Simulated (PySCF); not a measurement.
```xyz
19
charge 0, multiplicity 1
C    -2.1610    0.9719   -0.5671
C    -1.6836   -0.2349   -0.3382
C    -0.5876   -0.8434   -1.1526
B     0.9631   -0.4504   -0.5867
N     1.0399   -1.0948    0.8795
B     1.0256    0.4133    1.5312
N     1.0425    1.0292    0.0006
H    -3.0412    1.2251    0.0317
H    -1.8563    1.5990   -1.3116
H    -2.0771   -0.7970    0.5758
H    -0.6327   -0.4769   -2.1594
H    -0.6583   -1.9262   -1.2131
H     2.0246   -0.6685   -1.3114
H     1.9237   -1.6028    1.0843
H     0.2457   -1.6360    1.1108
H     1.8684    0.7405    2.2530
H    -0.0263    0.5481    2.0359
H     0.3246    1.6425   -0.2401
H     2.0178    1.4907   -0.1873
```

Geometry: a frame of a GFN2-xTB molecular-dynamics simulation, not a minimum.

Work out the structure from the coordinates.

The molecule is C3H12B2N2. As SMILES it reads `C=CC[BH-]1[NH2+][BH2-][NH2+]1`. Independent rings (smallest set): 1 of 4 members. Among its groups: alkene, B–H bond. Coordination, clear cases only: 2 C trigonal planar; 1 C tetrahedral.

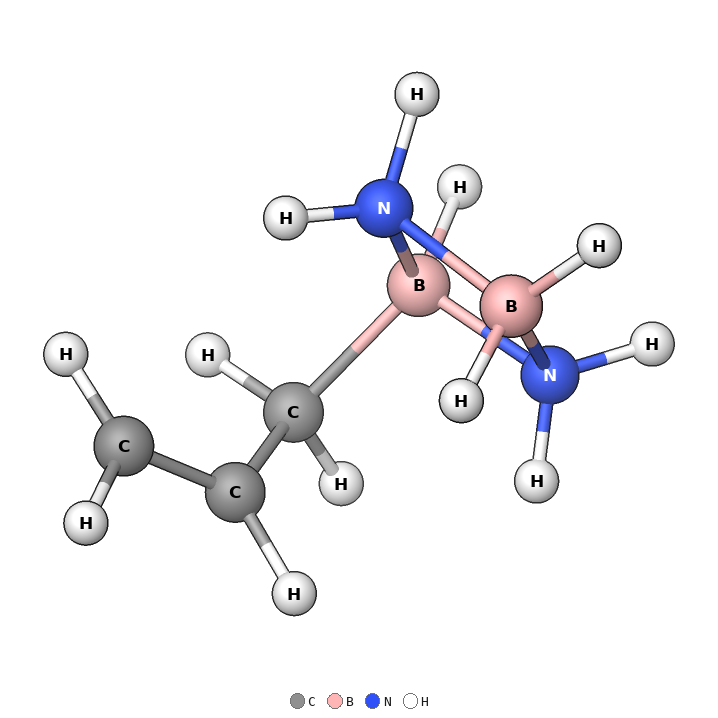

Timing: the PBE0/pcSseg-1 NMR shielding run behind this (19 atoms in its input) took 66 s of wall time on one thread (processor not recorded).
